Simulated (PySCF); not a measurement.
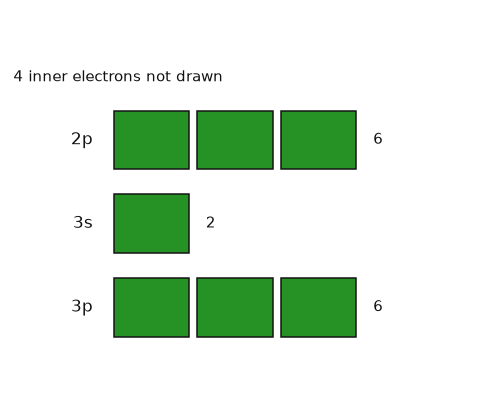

Fig. 1: The outer shells of the nominal configuration: a box for each of the 2l + 1 orbitals, shaded by the share of the shell that is filled, with the electron count at the right.

**Run report: K⁺, atomic calculation**

- system: K⁺, configuration 1s2 2s2 2p6 3s2 3p6, multiplicity 1.
- method: unrestricted HF, STO-3G, non-relativistic, point nucleus (PySCF)

**Input**
```python
from pyscf import gto, scf, dft, mp, cc
import basis_set_exchange as bse
mol = gto.M(atom="K 0 0 0", charge=1, spin=0, symmetry="D2h",
            basis=gto.basis.parse(bse.get_basis("STO-3G", elements=["K"], fmt="nwchem", header=False)))
mf = scf.UHF(mol)
mf.irrep_nelec = {'Ag': (3, 3), 'B1u': (2, 2), 'B2u': (2, 2), 'B3u': (2, 2)}
mf.kernel()
```

The script is an equivalent of what the driver set up; the driver started from orbitals of its own, so the log can be shorter than this script's would be, and it computed the properties (radii, ⟨L²⟩, response) afterwards. It held the occupations shell by shell, which the script's counts by irreducible representation don't always enforce.

Hardware: 1 thread of Arm Neoverse V2, 23 GiB of memory available, shared host.

The run was one of a batch that the task file lists, launched with:
```bash
OMP_NUM_THREADS=1 python <driver script> TASK.json OUT
```

**The program's output (extracts)**
```
damping factor = 0
level_shift factor = 0
DIIS = <class 'pyscf.scf.diis.CDIIS'>
diis_start_cycle = 1
diis_space = 10
diis_damp = 0
SCF conv_tol = 1e-09
SCF conv_tol_grad = None
number electrons alpha = 9  beta = 9
cycle= 1 E= -593.009334066433  delta_E= -2.05e-12  |g|= 1.27e-07  |ddm|= 2.39e-06
converged SCF energy = -593.009334066433  <S^2> = -3.5527137e-15  2S+1 = 1
```

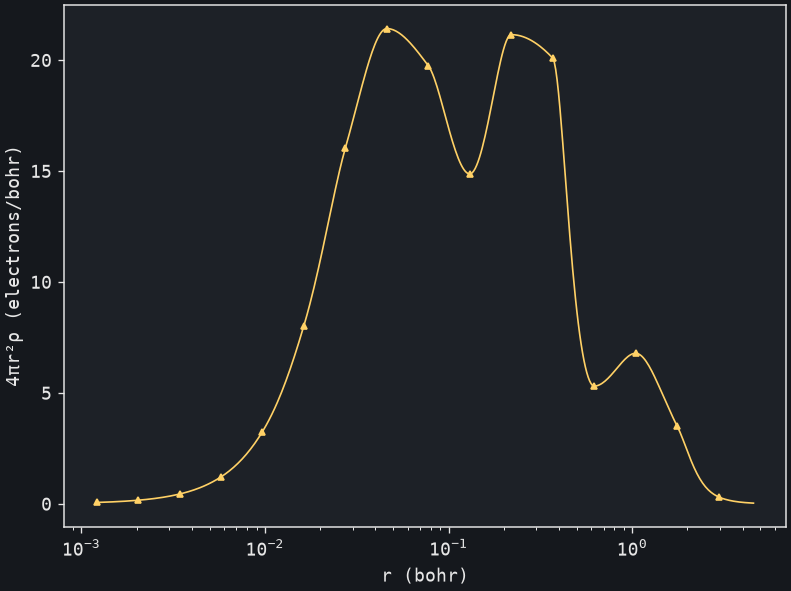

Fig. 2: Spherically averaged radial density 4πr²ρ of the mean field; markers are the stored points, which are sparse, and the line is a monotone interpolation between them. The largest stored value is 21.4 electrons/bohr at r = 0.046 bohr. Root-mean-square radii of the shells: 1s 0.0950, 2p 0.391, 2s 0.413, 3s 1.40, 3p 1.58 bohr.

**Outcome**

- outcome: converged
- total energy: −593.009334 hartree
- kinetic energy: 592.693690 hartree
- −E/T (1 by the virial theorem at the basis-set limit): 1.0005
- SCF iterations: 1

**What is odd here**

The input is odd on purpose: minimal basis. The program ran to the end. Its numbers are those of this setting; this run alone doesn't show how far the oddity moves them.

The PySCF run behind this took 0.02 s on one thread of Arm Neoverse V2. The machine was shared with other jobs. Work shared with other runs, such as the integrals, isn't counted.
